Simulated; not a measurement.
# Photoemission of amorphous Ge, part 2 of 6

How wide do site differences make the core lines of amorphous Ge?

DFT, PBEsol, plane-wave PAW, scalar-relativistic; PAW set soft_1.

So far: The structure; Relaxing the atoms.

## 3. Dynamics at 2200 K

A short run with the thermostat set to 2200 K, starting from rest and too brief to equilibrate, lets the random network rearrange; the cutoff and mesh are cut down, since only a plausible structure is wanted.

The input, input.yaml:

```yaml
crystal:
  lattice:
    - [8.9779155195, 0.0, 0.0]
    - [0.0, 8.9779155195, 0.0]
    - [0.0, 0.0, 8.9779155195]
  atoms:
    - { symbol: Ge, position: [0.2300662652, 0.315747695, 0.7761736809] }
    - { symbol: Ge, position: [0.0443248176, 0.540556138, 0.7236826296] }
    - { symbol: Ge, position: [0.105692923, 0.0751015613, 0.2625687561] }
    - { symbol: Ge, position: [0.5962446397, 0.5226410574, 0.1241827106] }
    - { symbol: Ge, position: [0.5353952143, 0.5393974297, 0.4603542434] }
    - { symbol: Ge, position: [0.6301527414, 1.025639491, 0.7209434416] }
    - { symbol: Ge, position: [0.573430975, 0.234742794, 0.4059100091] }
    - { symbol: Ge, position: [0.4451107468, 0.7740671763, 0.5975789633] }
    - { symbol: Ge, position: [0.5838038405, 0.1982845777, 0.0621260372] }
    - { symbol: Ge, position: [0.1794859352, 0.8436702045, 0.701905921] }
    - { symbol: Ge, position: [0.7413837141, 0.7149808645, 0.4033191153] }
    - { symbol: Ge, position: [0.5743003308, 0.5401441497, 0.8288163673] }
    - { symbol: Ge, position: [0.785405717, 0.675836305, 0.708679485] }
    - { symbol: Ge, position: [0.3884626915, 0.3704393893, 0.2246286913] }
    - { symbol: Ge, position: [0.5444449446, 0.8227947083, 0.8733191387] }
    - { symbol: Ge, position: [0.2323964215, 0.1076531471, 0.5599067647] }
    - { symbol: Ge, position: [-0.0186628417, 0.3896478922, 0.471179204] }
    - { symbol: Ge, position: [0.3865888494, 1.0344684832, 0.1736075175] }
    - { symbol: Ge, position: [-0.0307015337, 0.3555055106, -0.0549357763] }
    - { symbol: Ge, position: [0.691886768, 0.2784390831, 0.8143618096] }
    - { symbol: Ge, position: [0.8003283477, 0.052754737, 0.1692677802] }
    - { symbol: Ge, position: [0.6058944554, 0.8325300089, 0.161939765] }
    - { symbol: Ge, position: [0.919907732, 0.9357332791, 0.7579364821] }
    - { symbol: Ge, position: [0.9616509815, 0.2206861511, 0.6876437519] }
    - { symbol: Ge, position: [0.4767509957, 0.3416805499, 0.6502462846] }
    - { symbol: Ge, position: [0.3339928452, 0.0503347462, 0.8390847026] }
    - { symbol: Ge, position: [0.5819806599, 0.9522920795, 0.4386919336] }
    - { symbol: Ge, position: [1.0751394106, 1.0521059159, 0.9822177137] }
    - { symbol: Ge, position: [0.792145918, 0.3541181157, 0.2385725107] }
    - { symbol: Ge, position: [0.0867372976, 0.3598030772, 0.2086354319] }
kpoints:
  mp_grid: { grid: [1, 1, 1] }
scf:
  occupations: { method: fermi_dirac, width: 0.1 }
  n_extra_bands: 21
hamiltonian:
  xc: pbesol
  pseudopotentials: { kind: paw, paw: { folder: soft_1 }, xc_functional: pbe }
output:
  forces: true
basis:
  ecutwfc: 320
md:
  timestep: 2.5
  n_steps: 495
  ensemble: nvt_langevin
  temperature: 2200
  seed: 0
```

On the command line:

```
$ dft run input.yaml --threads 8 --pin off --max-ram 23552MiB --backend cpu --events-out ev --progress --plain --runs-dir out
```

Numbers of over 12 decimals in the logs are rounded to 6 here.

The program printed:

```text
Warning: md: disabling space-group detection — thermal motion breaks the input geometry's symmetry, so no spatial operation reduces the k-mesh or symmetrises the density; time reversal is kept, so that k and −k are solved as one point where they differ and the mesh holds both, and exact exchange and, on two spinor components, a DFT+U term hold to it where the run has them: on two components no moment then forms, and  [...]
[...]
Crystal: 30 atoms, lattice volume = 723.647 Å³
Basis set: ecut = 320 eV, 9435 PW (Γ), exchange–correlation on 108×108×108 points (8 copies of the dense FFT grid, shifted against one another)
Bands: 231, of which v1, the nominal top of the filled ones, is band 210 counted from 1 (209 counted from 0)
Symmetry: 1 space group operations
k-points: 1
[...]
SCF iter   1: F=—  HF=-127603.548809 eV  |F-HF|=—  |Δ(HF+E_count)|=         —  Δρ=2.25e-2  dr2=6.80e0  ethr=3.10e-3  ⟨swp⟩=6.0  Hψ=848  notcnv=0
[...]
SCF iter  15: F=-127601.788753 eV  HF=-127601.788753 eV  |F-HF|=8.32e-9  |Δ(HF+E_count)|=   7.68e-8  Δρ=7.78e-7  dr2=1.79e-8  ethr=7.14e-12  ⟨swp⟩=5.0  Hψ=710  notcnv=0
SCF 1 converged in 15 iterations: F = -127601.788753 eV  dr2 = 1.79e-8
[...]
md step     0: t =     0.00 fs  T =     0.0 K  F+E_penalty+E_count = -127601.78875303 eV  E_kin = 0.000000 eV  (15 SCF iters)
[...]
SCF iter   7: F=-127601.789097 eV  HF=-127601.789097 eV  |F-HF|=3.45e-9  |Δ(HF+E_count)|=   6.42e-9  Δρ=5.11e-7  dr2=4.65e-9  ethr=7.14e-12  ⟨swp⟩=4.0  Hψ=694  notcnv=0
SCF 2 converged in 7 iterations: F = -127601.789097 eV  dr2 = 4.65e-9
md step     1: t =     2.50 fs  T =   115.8 K  F+E_penalty+E_count = -127601.78909726 eV  E_kin = 0.449048 eV  (7 SCF iters)
[...]
SCF iter   7: F=-127601.785890 eV  HF=-127601.785889 eV  |F-HF|=1.39e-8  |Δ(HF+E_count)|=   1.46e-8  Δρ=1.13e-6  dr2=1.75e-8  ethr=7.14e-12  ⟨swp⟩=3.0  Hψ=731  notcnv=0
SCF 3 converged in 7 iterations: F = -127601.785890 eV  dr2 = 1.75e-8
md step     2: t =     5.00 fs  T =   244.5 K  F+E_penalty+E_count = -127601.78588951 eV  E_kin = 0.948017 eV  (7 SCF iters)
[... from here on, the SCF cycles and remarks between the steps are left out ...]
md step     3: t =     7.50 fs  T =   345.5 K  F+E_penalty+E_count = -127601.77473242 eV  E_kin = 1.339640 eV  (8 SCF iters)
md step     4: t =    10.00 fs  T =   404.2 K  F+E_penalty+E_count = -127601.75408276 eV  E_kin = 1.567297 eV  (8 SCF iters)
md step     5: t =    12.50 fs  T =   457.2 K  F+E_penalty+E_count = -127601.72170300 eV  E_kin = 1.773103 eV  (6 SCF iters)
md step     6: t =    15.00 fs  T =   578.1 K  F+E_penalty+E_count = -127601.67623426 eV  E_kin = 2.241719 eV  (7 SCF iters)
md step     7: t =    17.50 fs  T =   661.7 K  F+E_penalty+E_count = -127601.61576593 eV  E_kin = 2.565787 eV  (6 SCF iters)
md step     8: t =    20.00 fs  T =   668.1 K  F+E_penalty+E_count = -127601.54201915 eV  E_kin = 2.590834 eV  (7 SCF iters)
md step     9: t =    22.50 fs  T =   725.1 K  F+E_penalty+E_count = -127601.45827416 eV  E_kin = 2.811681 eV  (7 SCF iters)
md step    10: t =    25.00 fs  T =   896.1 K  F+E_penalty+E_count = -127601.36396111 eV  E_kin = 3.474877 eV  (9 SCF iters)
md step    11: t =    27.50 fs  T =   946.6 K  F+E_penalty+E_count = -127601.25334255 eV  E_kin = 3.670913 eV  (7 SCF iters)
md step    12: t =    30.00 fs  T =   976.2 K  F+E_penalty+E_count = -127601.11776068 eV  E_kin = 3.785580 eV  (6 SCF iters)
md step    13: t =    32.50 fs  T =  1024.8 K  F+E_penalty+E_count = -127600.96754194 eV  E_kin = 3.973983 eV  (7 SCF iters)
md step    14: t =    35.00 fs  T =   943.4 K  F+E_penalty+E_count = -127600.81160916 eV  E_kin = 3.658326 eV  (7 SCF iters)
md step    15: t =    37.50 fs  T =  1058.2 K  F+E_penalty+E_count = -127600.64804237 eV  E_kin = 4.103338 eV  (7 SCF iters)
md step    16: t =    40.00 fs  T =  1057.3 K  F+E_penalty+E_count = -127600.48140162 eV  E_kin = 4.100097 eV  (7 SCF iters)
md step    17: t =    42.50 fs  T =  1129.7 K  F+E_penalty+E_count = -127600.31485870 eV  E_kin = 4.380940 eV  (7 SCF iters)
md step    18: t =    45.00 fs  T =  1067.4 K  F+E_penalty+E_count = -127600.14890902 eV  E_kin = 4.139303 eV  (7 SCF iters)
md step    19: t =    47.50 fs  T =   966.5 K  F+E_penalty+E_count = -127599.98448364 eV  E_kin = 3.747703 eV  (7 SCF iters)
md step    20: t =    50.00 fs  T =   978.1 K  F+E_penalty+E_count = -127599.82438552 eV  E_kin = 3.793033 eV  (9 SCF iters)
md step    21: t =    52.50 fs  T =   941.1 K  F+E_penalty+E_count = -127599.68904686 eV  E_kin = 3.649346 eV  (7 SCF iters)
md step    22: t =    55.00 fs  T =   955.7 K  F+E_penalty+E_count = -127599.59085922 eV  E_kin = 3.706176 eV  (7 SCF iters)
md step    23: t =    57.50 fs  T =   990.7 K  F+E_penalty+E_count = -127599.50764689 eV  E_kin = 3.841822 eV  (7 SCF iters)
md step    24: t =    60.00 fs  T =   913.1 K  F+E_penalty+E_count = -127599.43232874 eV  E_kin = 3.540983 eV  (6 SCF iters)
md step    25: t =    62.50 fs  T =   966.5 K  F+E_penalty+E_count = -127599.38759157 eV  E_kin = 3.748017 eV  (6 SCF iters)
md step    26: t =    65.00 fs  T =   952.9 K  F+E_penalty+E_count = -127599.37393288 eV  E_kin = 3.695296 eV  (7 SCF iters)
md step    27: t =    67.50 fs  T =  1024.5 K  F+E_penalty+E_count = -127599.37124443 eV  E_kin = 3.972714 eV  (6 SCF iters)
md step    28: t =    70.00 fs  T =  1163.5 K  F+E_penalty+E_count = -127599.37072575 eV  E_kin = 4.511955 eV  (7 SCF iters)
md step    29: t =    72.50 fs  T =  1104.5 K  F+E_penalty+E_count = -127599.34939223 eV  E_kin = 4.283010 eV  (7 SCF iters)
md step    30: t =    75.00 fs  T =  1118.3 K  F+E_penalty+E_count = -127599.30224677 eV  E_kin = 4.336468 eV  (9 SCF iters)
md step    31: t =    77.50 fs  T =  1156.4 K  F+E_penalty+E_count = -127599.25066201 eV  E_kin = 4.484400 eV  (6 SCF iters)
md step    32: t =    80.00 fs  T =  1181.4 K  F+E_penalty+E_count = -127599.19772548 eV  E_kin = 4.581278 eV  (6 SCF iters)
md step    33: t =    82.50 fs  T =  1186.1 K  F+E_penalty+E_count = -127599.14198730 eV  E_kin = 4.599340 eV  (6 SCF iters)
md step    34: t =    85.00 fs  T =  1322.5 K  F+E_penalty+E_count = -127599.07916831 eV  E_kin = 5.128428 eV  (7 SCF iters)
md step    35: t =    87.50 fs  T =  1512.0 K  F+E_penalty+E_count = -127598.98769362 eV  E_kin = 5.863080 eV  (7 SCF iters)
md step    36: t =    90.00 fs  T =  1614.0 K  F+E_penalty+E_count = -127598.86515837 eV  E_kin = 6.258946 eV  (6 SCF iters)
md step    37: t =    92.50 fs  T =  1585.8 K  F+E_penalty+E_count = -127598.73351888 eV  E_kin = 6.149321 eV  (6 SCF iters)
md step    38: t =    95.00 fs  T =  1483.2 K  F+E_penalty+E_count = -127598.62052038 eV  E_kin = 5.751543 eV  (6 SCF iters)
md step    39: t =    97.50 fs  T =  1362.3 K  F+E_penalty+E_count = -127598.52962346 eV  E_kin = 5.282841 eV  (6 SCF iters)
[...]
md step    70: t =   175.00 fs  T =  2103.3 K  F+E_penalty+E_count = -127596.55254176 eV  E_kin = 8.156128 eV  (8 SCF iters)
md step    71: t =   177.50 fs  T =  2070.9 K  F+E_penalty+E_count = -127596.46028789 eV  E_kin = 8.030728 eV  (6 SCF iters)
md step    72: t =   180.00 fs  T =  1994.2 K  F+E_penalty+E_count = -127596.33726635 eV  E_kin = 7.733200 eV  (6 SCF iters)
md step    73: t =   182.50 fs  T =  2011.4 K  F+E_penalty+E_count = -127596.18502576 eV  E_kin = 7.799927 eV  (6 SCF iters)
md step    74: t =   185.00 fs  T =  1874.8 K  F+E_penalty+E_count = -127595.99107686 eV  E_kin = 7.270139 eV  (6 SCF iters)
md step    75: t =   187.50 fs  T =  1841.3 K  F+E_penalty+E_count = -127595.74713278 eV  E_kin = 7.140335 eV  (6 SCF iters)
md step    76: t =   190.00 fs  T =  1816.9 K  F+E_penalty+E_count = -127595.50528042 eV  E_kin = 7.045596 eV  (6 SCF iters)
md step    77: t =   192.50 fs  T =  1821.7 K  F+E_penalty+E_count = -127595.27576247 eV  E_kin = 7.064165 eV  (6 SCF iters)
md step    78: t =   195.00 fs  T =  1878.2 K  F+E_penalty+E_count = -127595.02949448 eV  E_kin = 7.283424 eV  (6 SCF iters)
md step    79: t =   197.50 fs  T =  1874.2 K  F+E_penalty+E_count = -127594.75416582 eV  E_kin = 7.267767 eV  (6 SCF iters)
md step    80: t =   200.00 fs  T =  1851.9 K  F+E_penalty+E_count = -127594.45432910 eV  E_kin = 7.181240 eV  (8 SCF iters)
SCF iter   1: F=—  HF=-127594.181187 eV  |F-HF|=—  |Δ(HF+E_count)|=         —  Δρ=2.33e-4  dr2=4.28e-4  ethr=4.08e-7  ⟨swp⟩=6.0  Hψ=912  notcnv=0  defer=1
[...]
SCF iter   6: F=-127594.181537 eV  HF=-127594.181537 eV  |F-HF|=1.04e-8  |Δ(HF+E_count)|=   1.02e-8  Δρ=8.58e-7  dr2=1.41e-8  ethr=7.14e-12  ⟨swp⟩=4.0  Hψ=717  notcnv=0
SCF 82 converged in 6 iterations: F = -127594.181537 eV  dr2 = 1.41e-8
[...]
md step    81: t =   202.50 fs  T =  1824.7 K  F+E_penalty+E_count = -127594.18153667 eV  E_kin = 7.075900 eV  (6 SCF iters)
SCF iter   1: F=—  HF=-127593.972525 eV  |F-HF|=—  |Δ(HF+E_count)|=         —  Δρ=2.42e-4  dr2=3.68e-4  ethr=1.02e-6  ⟨swp⟩=6.0  Hψ=885  notcnv=0  defer=1
[...]
SCF iter   6: F=-127593.972845 eV  HF=-127593.972845 eV  |F-HF|=2.07e-9  |Δ(HF+E_count)|=  8.73e-11  Δρ=5.95e-7  dr2=4.38e-9  ethr=7.14e-12  ⟨swp⟩=4.0  Hψ=710  notcnv=0
SCF 83 converged in 6 iterations: F = -127593.97284
```

It took 12 min on 8 threads of Arm Neoverse V1, shared host; peak memory 0.74 GiB; 86 min of CPU time.

The trajectory, sampled:

| time (fs) | T (K) | potential (meV/atom) |
| --- | --- | --- |
| 0.0 | 0 | 0.0 |
| 82.5 | 1186 | 88.2 |
| 165.0 | 2149 | 172.6 |
| 247.5 | 1571 | 263.1 |
| 330.0 | 2031 | 217.5 |
| 412.5 | 2199 | 215.7 |
| 495.0 | 2011 | 265.4 |
| 577.5 | 2190 | 233.0 |
| 660.0 | 2091 | 253.2 |
| 742.5 | 1824 | 322.3 |
| 825.0 | 2296 | 279.6 |
| 907.5 | 2436 | 283.1 |
| 990.0 | 2402 | 254.4 |
| 1072.5 | 2655 | 317.1 |
| 1155.0 | 2441 | 317.8 |
| 1237.5 | 2520 | 300.6 |

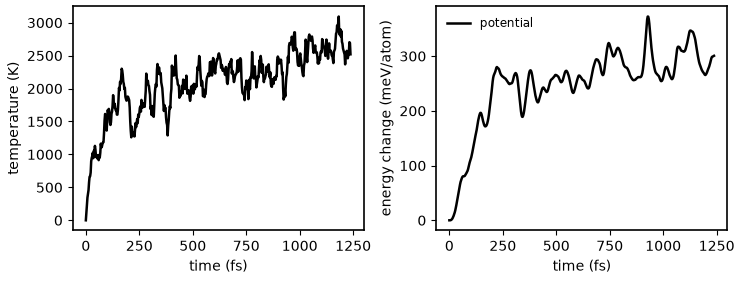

Temperature and energies against time.

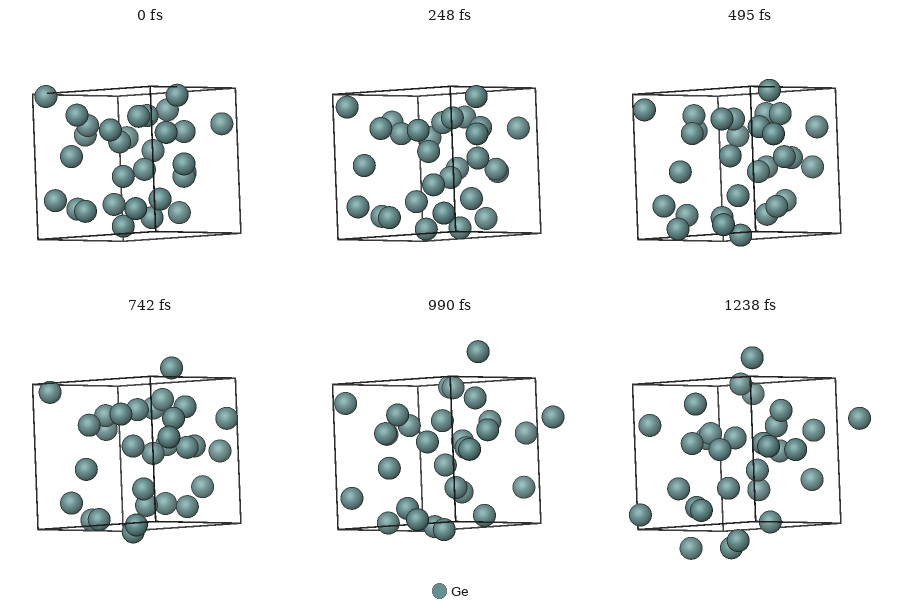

6 frames of the run.

Mean square displacement at the end: Ge 6.1 Å².

Positions (Å) and forces (eV/Å) at 1237.5 fs:

```xyz
30
Lattice="8.978 0.000 0.000 0.000 8.978 0.000 0.000 0.000 8.978" Properties=species:S:1:pos:R:3:forces:R:3 pbc="T T T"
Ge    2.219    4.969    5.871    0.719   -1.138   -0.930
Ge    0.547    6.812    5.686   -2.180    0.141    0.090
Ge    0.043    0.247    0.899   -0.011    0.716    0.819
Ge    4.373    6.838    2.301   -2.491    0.278    1.376
Ge    5.514    5.183    3.430    0.962   -1.333    0.186
Ge    4.236    9.665    7.531   -0.571   -0.545   -0.673
Ge    5.163    2.553    2.299   -0.143   -0.041   -0.595
Ge    5.122    8.155    4.677   -1.453   -3.565    0.700
Ge    6.822    1.067   -1.050   -0.004    0.317    0.578
Ge    1.837   10.127    8.424   -0.137    0.602   -0.833
Ge    6.473    6.024    6.131   -1.563    1.412   -0.469
Ge    4.679    4.132    5.462   -0.368    0.344   -0.182
Ge    8.019    4.454    6.982   -1.189    0.157    0.496
Ge    4.829    3.088   -1.361    0.821    0.217    1.060
Ge    4.005    5.866    8.844    0.309   -0.226   -0.785
Ge    2.379    1.152    2.398   -0.902   -0.085   -0.511
Ge   -1.495    3.192    4.955   -0.737   -0.908   -0.668
Ge    4.323    9.256    1.129    0.253    1.588    0.142
Ge   -1.440    2.285    1.258    0.008    0.259   -0.167
Ge   10.206    2.801    4.413   -2.167    1.361   -0.793
Ge    5.970   -1.511    0.835    2.511    0.190   -1.947
Ge    6.707    9.264    2.834    0.375   -0.115   -1.195
Ge   11.852    7.390    6.314    2.096    1.741    0.087
Ge   10.182   -0.011    4.588    0.510    0.378    0.477
Ge    5.426    1.437    4.662    0.761    3.010    0.765
Ge    3.088    1.777    5.167    1.659   -1.593    1.533
Ge    7.375    8.708    5.840    0.467   -0.918   -0.496
Ge    8.989   10.625    6.461    0.357   -0.618    0.440
Ge    6.497    4.981    0.169    0.130   -0.748    0.157
Ge    1.125    3.959   -1.176    1.977   -0.880    1.336
```

The pair distribution g(r), Ge–Ge has structure finer than the step of the table below, so its rows give means over 0.25 Å, whole bins alone (the curve runs from 0.0375 to 5.96 Å). Peaks (Å: height): 2.662: 2.56, 3.712: 1.42, 4.387: 1.31, 4.987: 1.23, 5.213: 1.58.

From the last frames. Table of pair distribution g(r), Ge–Ge by r; means over each step:

| r (Å) | pair distribution g(r), Ge–Ge |
| --- | --- |
| 2.00 | 0 |
| 2.25 | 0.583 |
| 2.50 | 1.98 |
| 2.75 | 2.13 |
| 3.00 | 1.28 |
| 3.25 | 0.767 |
| 3.50 | 0.832 |
| 3.75 | 1.14 |
| 4.00 | 0.845 |
| 4.25 | 0.865 |
| 4.50 | 0.992 |
| 4.75 | 0.940 |
| 5.00 | 0.963 |
| 5.25 | 1.24 |
| 5.50 | 0.944 |
| 5.75 | 0.761 |

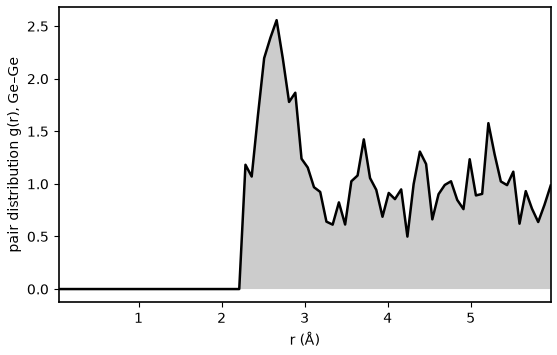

Pair distribution g(r), Ge–Ge, plotted against r.

Beyond half the shortest lattice vector, 4.5 Å, g(r) counts periodic images.

Numbers from this step:

```yaml
free_energy: -127592.7705 eV
energy_at_zero_smearing: -127592.5472 eV
smearing_term_ts: 0.4466 eV
fermi_energy: 7.236 eV
gap_by_band_count: 0.2525 eV
```

(Part 2 of 6 ends here.)

[Logs are printed without paths, hosts, clocks, repeated set-up lines and the standing remarks that a program may print on its own settings, such as how far it seeks lower states.]

[Hosts, paths, dates, database ids (printed as entryN), source tags and the programs' standing remarks are cut or masked in the printed files.]

[Maps of the electrostatic potential energy from the program leave out the sawtooth potential of an applied field or a dipole correction, so their vacuum need not be flat; work functions include it.]
